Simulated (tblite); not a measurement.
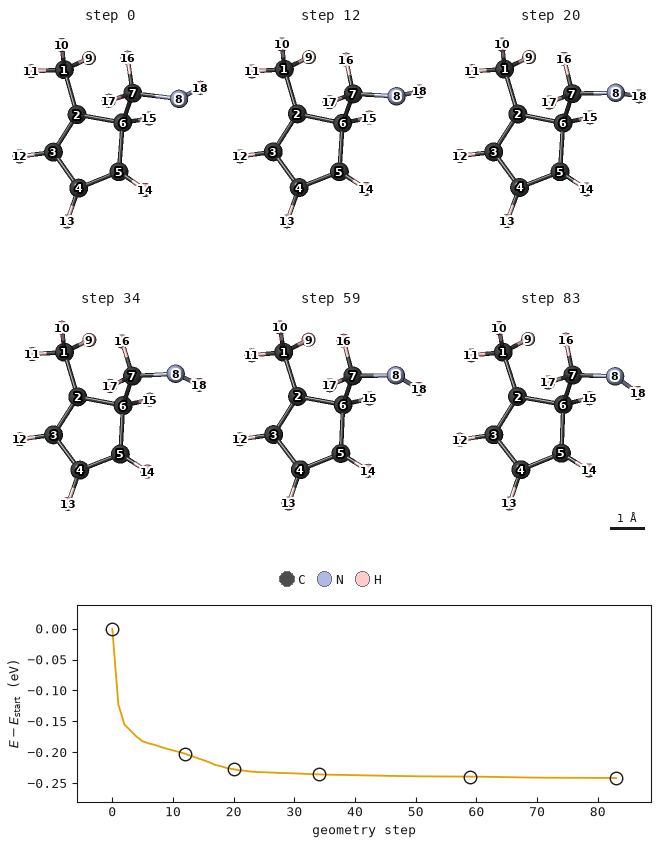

Frames of a relaxation of C7H10N (multiplicity 2), marked on the history of the run. Style: ball-and-stick. Shown at a tilt.

Method: GFN2-xTB geometry optimisation, gas phase (tblite). 

Question: What happens along the run?

Answer: The energy falls by 0.241 eV in 83 geometry steps. The atom that moves furthest after the best rigid fit is H18 (0.69 Å). By element the largest moves are H 0.69 Å, N 0.20 Å, C 0.09 Å. Near-neighbour distances that change, for instance: C7–N8 1.478 → 1.385 Å, C2–C3 1.323 → 1.343 Å, C1–H11 1.106 → 1.087 Å, C3–H12 1.090 → 1.076 Å. Bond angles that change, for instance: C6–C7–N8 112.6° → 118.8°, C7–N8–H18 108.0° → 113.0°, H16–C7–H17 106.4° → 103.7°. Among other motions, torsion angles change about C7–N8 by about 55°. From step 0 to 12: N and H atoms move most (0.11 Å), energy −0.202 eV. From step 12 to 20: H18 moves most (0.15 Å), energy −0.025 eV. From step 20 to 34: H18 moves most (0.18 Å), energy −0.008 eV. From step 34 to 59: H18 moves most (0.13 Å), energy −0.004 eV. From step 59 to 83: H18 moves most (0.15 Å), energy −0.002 eV.

```tsv
step	E − E(0), eV
0	0.0000
1	-0.1227
2	-0.1551
3	-0.1650
4	-0.1748
5	-0.1823
6	-0.1856
7	-0.1880
8	-0.1913
9	-0.1943
10	-0.1969
14	-0.2094
18	-0.2228
22	-0.2301
25	-0.2323
29	-0.2337
33	-0.2354
37	-0.2365
41	-0.2372
45	-0.2380
48	-0.2385
52	-0.2389
56	-0.2392
60	-0.2394
64	-0.2400
68	-0.2407
71	-0.2410
75	-0.2412
79	-0.2414
83	-0.2415
```

Run time: the GFN2-xTB geometry optimisation behind this (18 atoms in its input) needed 0.45 s of wall time on one thread of Arm Neoverse V2, with a peak memory of 0.18 GiB. The host was shared, so the time is rough.
